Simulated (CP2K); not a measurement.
# C3HN (cyanoacetylene): HF/STO-3G

What is the vertical electron affinity of C3HN (cyanoacetylene) at HF/STO-3G? 

Program for the calculation: CP2K 2026.2.

2 further runs of the same task are left out: 2 that didn't finish.

### Step 1. Starting point

The species is C3HN (5 atoms), meant as a singlet with charge 0. As SMILES, `C#CC#N`. Geometry: relaxed at PBE0-D4/def2-TZVP.

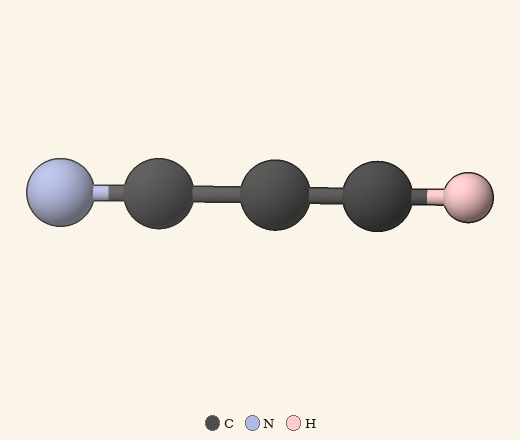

The structure, seen from a chosen angle (carbon dark grey, nitrogen light blue, hydrogen pink).

### Step 2. The energy at HF/STO-3G

File calc.inp:

```
&GLOBAL
   PROJECT calc
   RUN_TYPE ENERGY
   PRINT_LEVEL MEDIUM
&END
&FORCE_EVAL
   METHOD QUICKSTEP
   &DFT
      BASIS_SET_FILE_NAME ./sto_3g.basis
      POTENTIAL_FILE_NAME POTENTIAL
      CHARGE 0
      MULTIPLICITY 1
      &QS
         METHOD GAPW
         EPS_DEFAULT 1.0E-10
      &END
      &MGRID
         CUTOFF 280
         REL_CUTOFF 50
         NGRIDS 4
      &END
      &POISSON
         PERIODIC NONE
         POISSON_SOLVER WAVELET
      &END
      &SCF
         SCF_GUESS ATOMIC
         EPS_SCF 1.0E-06
         MAX_SCF 50
         &OT ON
            MINIMIZER CG
            PRECONDITIONER FULL_ALL
         &END
         &OUTER_SCF
            EPS_SCF 1.0E-06
            MAX_SCF 8
         &END
      &END
      &XC
         &XC_FUNCTIONAL NONE
         &END
         &HF
            FRACTION 1
            &SCREENING
               EPS_SCHWARZ 1.0E-10
               SCREEN_ON_INITIAL_P F
            &END
            &INTERACTION_POTENTIAL
               POTENTIAL_TYPE COULOMB
            &END
            &MEMORY
               MAX_MEMORY 1050
            &END
         &END
      &END
      &PRINT
         &MOMENTS
            PERIODIC F
            REFERENCE COM
            MAX_MOMENT 1
         &END
         &MO_CUBES
            NLUMO 5
            NHOMO -1
            WRITE_CUBE F
         &END
         &LOWDIN ON
         &END
         &HIRSHFELD OFF
         &END
      &END
   &END
   &SUBSYS
      &CELL
         ABC [angstrom] 14.7 14.7 14.7
         PERIODIC NONE
      &END
      &COORD
         C      7.196950     8.660450     7.512450
         C      7.334450     7.476350     7.365750
         C      7.492250     6.126850     7.198650
         N      7.625850     4.989050     7.058050
         H      7.074150     9.710950     7.641950
      &END
      &KIND C
         BASIS_SET STO-3G
         POTENTIAL ALL
         LEBEDEV_GRID 194
         RADIAL_GRID 100
      &END
      &KIND N
         BASIS_SET STO-3G
         POTENTIAL ALL
         LEBEDEV_GRID 194
         RADIAL_GRID 100
      &END
      &KIND H
         BASIS_SET STO-3G
         POTENTIAL ALL
         LEBEDEV_GRID 194
         RADIAL_GRID 100
      &END
   &END
&END
```

Launch:

```console
$ OMP_NUM_THREADS=1 cp2k.psmp calc.inp > calc.out
```

Output:

```text
CP2K| version string:                                       CP2K version 2026.2
[...]
 GLOBAL| Method name                                                        CP2K
[...]
 GLOBAL| Run type                                                         ENERGY
[...]
 DFT| Spin restricted Kohn-Sham (RKS) calculation                            RKS
 DFT| Multiplicity                                                             1
[...]
 DFT| Charge                                                                   0
[...]
 QS| Method:                                                                GAPW
[...]
 QS| Density cutoff [a.u.]:                                                140.0
[...]
 QS| Relative density cutoff [a.u.]:                                        25.0
[...]
                             - Atoms:                                          5
[...]
                             - Spherical basis functions:                     21
[...]
 Number of electrons:                                                         26
[...]
     1 OT CG       0.15E+00    2.4     0.61219537      -155.5686791618 -1.56E+02
[...]
    29 OT CG       0.42E+00    1.5     0.00000080      -166.4097001747 -8.47E-11
  *** SCF run converged in    29 steps ***
[...]
  Overlap energy of the core charge distribution:               0.00009912020128
  Self energy of the core charge distribution:               -136.54829055920760
  Core Hamiltonian energy:                                    -27.36614109939324
  Hartree energy:                                              54.36010772535693
  Exchange-correlation energy:                                  0.00000000000000
  Hartree-Fock Exchange energy:                               -22.45839266125210
[...]
                     Mulliken Population Analysis
 #  Atom  Element  Kind  Atomic population                           Net charge
       1     C        1          6.044712                             -0.044712
       2     C        1          6.025322                             -0.025322
       3     C        1          5.912587                              0.087413
       4     N        2          7.150933                             -0.150933
       5     H        3          0.866446                              0.133554
 # Total charge                             26.000000                  0.000000
[...]
  Dipole moment [Debye]
    X= -0.3613922E+00 Y=  0.3087292E+01 Z=  0.3816063E+00  Total=      3.1317091
[...]
 HOMO - LUMO gap [eV] :   16.320753
 ENERGY| Total FORCE_EVAL ( QS ) energy [hartree]           -166.409700174704057
[...]
```

Wall time 83 s (1 thread of Arm Neoverse V1, shared host); peak memory 1.1 GiB.

### Step 3. The doublet anion, same level

File gas.inp:

```
&GLOBAL
  PROJECT gas
  RUN_TYPE ENERGY
  PRINT_LEVEL MEDIUM
&END GLOBAL

&FORCE_EVAL
  METHOD Quickstep
  &DFT
    BASIS_SET_FILE_NAME ./sto_3g.basis
    POTENTIAL_FILE_NAME POTENTIAL
    CHARGE -1
    MULTIPLICITY 2
    SPIN_POLARIZED T
    &QS
      METHOD GAPW
      EPS_DEFAULT 1.0E-10
    &END QS
    &MGRID
      CUTOFF 280
      REL_CUTOFF 50
      NGRIDS 4
    &END MGRID
    &POISSON
      PERIODIC NONE
      POISSON_SOLVER WAVELET
    &END POISSON
    &SCF
      SCF_GUESS ATOMIC
      EPS_SCF 1.0E-06
      MAX_SCF 50
      &OT ON
        MINIMIZER CG
        PRECONDITIONER FULL_SINGLE_INVERSE
      &END OT
      &OUTER_SCF
        EPS_SCF 1.0E-06
        MAX_SCF 8
      &END OUTER_SCF
    &END SCF
    &XC
      &XC_FUNCTIONAL NONE
      &END XC_FUNCTIONAL
      &HF
        FRACTION 1
        &SCREENING
          EPS_SCHWARZ 1.0E-10
          SCREEN_ON_INITIAL_P F
        &END SCREENING
        &INTERACTION_POTENTIAL
          POTENTIAL_TYPE COULOMB
        &END INTERACTION_POTENTIAL
        &MEMORY
          MAX_MEMORY 1050
        &END MEMORY
      &END HF
    &END XC
    &PRINT
      &MOMENTS
        PERIODIC F
        REFERENCE COM
        MAX_MOMENT 1
      &END MOMENTS
      &MO_CUBES
        NLUMO 1
        NHOMO -1
        WRITE_CUBE F
      &END MO_CUBES
      &LOWDIN ON
      &END LOWDIN
      &HIRSHFELD OFF
      &END HIRSHFELD
    &END PRINT
  &END DFT
  &SUBSYS
    &CELL
      ABC [angstrom] 14.7 14.7 14.7
      PERIODIC NONE
    &END CELL
    &COORD
      C     -0.137800     1.253000     0.148800
      C     -0.000300     0.068900     0.002100
      C      0.157500    -1.280600    -0.165000
      N      0.291100    -2.418400    -0.305600
      H     -0.260600     2.303500     0.278300
    &END COORD
    &TOPOLOGY
      &CENTER_COORDINATES
      &END CENTER_COORDINATES
    &END TOPOLOGY
    &KIND C
      BASIS_SET STO-3G
      POTENTIAL ALL
      LEBEDEV_GRID 194
      RADIAL_GRID 100
    &END KIND
    &KIND N
      BASIS_SET STO-3G
      POTENTIAL ALL
      LEBEDEV_GRID 194
      RADIAL_GRID 100
    &END KIND
    &KIND H
      BASIS_SET STO-3G
      POTENTIAL ALL
      LEBEDEV_GRID 194
      RADIAL_GRID 100
    &END KIND
  &END SUBSYS
&END FORCE_EVAL
```

Launch:

```console
$ OMP_NUM_THREADS=1 cp2k.psmp -i gas.inp -o gas.out
```

Output:

```text
CP2K| version string:                                       CP2K version 2026.2
[...]
 GLOBAL| Method name                                                        CP2K
[...]
 GLOBAL| Run type                                                         ENERGY
[...]
 DFT| Spin unrestricted (spin-polarized) Kohn-Sham calculation               UKS
 DFT| Multiplicity                                                             2
[...]
 DFT| Charge                                                                  -1
[...]
 QS| Method:                                                                GAPW
[...]
 QS| Density cutoff [a.u.]:                                                140.0
[...]
 QS| Relative density cutoff [a.u.]:                                        25.0
[...]
                             - Atoms:                                          5
[...]
                             - Spherical basis functions:                     21
[...]
 Number of electrons:                                                         14
[...]
     1 OT CG       0.80E-01    2.5     0.51063518      -157.4377785237 -1.57E+02
[...]
    46 OT CG       0.40E-01    2.1     0.00000066      -166.1920386631 -2.92E-11
  *** SCF run converged in    46 steps ***
[...]
  Overlap energy of the core charge distribution:               0.00009912020128
  Self energy of the core charge distribution:               -136.54829055920760
  Core Hamiltonian energy:                                    -25.75829561490109
  Hartree energy:                                              53.37203568526179
  Exchange-correlation energy:                                  0.00000000000000
  Hartree-Fock Exchange energy:                               -23.03849256803095
[...]
                     Mulliken Population Analysis
 #  Atom  Element  Kind  Atomic population (alpha,beta) Net charge  Spin moment
       1     C        1         3.633077     2.655057    -0.288134     0.978019
       2     C        1         2.874977     3.291701    -0.166678    -0.416724
       3     C        1         3.150626     2.968786    -0.119412     0.181840
       4     N        2         3.889371     3.544958    -0.434329     0.344412
       5     H        3         0.451950     0.539497     0.008554    -0.087547
 # Total charge and spin       14.000000    13.000000    -1.000000     1.000000
[...]
  Dipole moment [Debye]
    X= -0.2536910E+00 Y=  0.2161881E+01 Z=  0.2671534E+00  Total=      2.1930482
[...]
 HOMO - LUMO gap [eV] :   16.098187
 ENERGY| Total FORCE_EVAL ( QS ) energy [hartree]           -166.192038663106757
[...]
```

Wall time 8.7 min (1 thread of Arm Neoverse V1, shared host); peak memory 1.2 GiB.

### Step 4. Outcome

At HF/STO-3G:

```
                                         quantity          value
                       singlet C3HN: total energy  -166.40970 Eh
                      singlet C3HN: dipole moment         3.13 D
                        singlet C3HN: HOMO energy       -9.82 eV
                        singlet C3HN: LUMO energy        6.50 eV
                      singlet C3HN: HOMO–LUMO gap       16.32 eV
                      doublet anion: total energy  -166.19204 Eh
doublet anion: HOMO energy (highest over α and β)        5.47 eV
 doublet anion: LUMO energy (lowest over α and β)       15.54 eV
                              doublet anion: ⟨S²⟩          0.900
vertical electron affinity (to the doublet anion)      -5.923 eV
```

In words: The anion lies 5.92 eV (137 kcal/mol) above the neutral: the electron isn't bound at this level, and such a value depends on the basis. Without diffuse functions anions come out too high. Hartree–Fock misses the correlation that binds many anions. In a minimal basis such a difference can be off by several eV, whatever the method. ⟨S²⟩ (doublet anion) is 0.90 where a pure doublet has 0.75: the reference is spin-contaminated. The HOMO (doublet anion) lies at positive energy, 5.47 eV: the electron is unbound at this level or held by a compact basis; values depend on the basis.
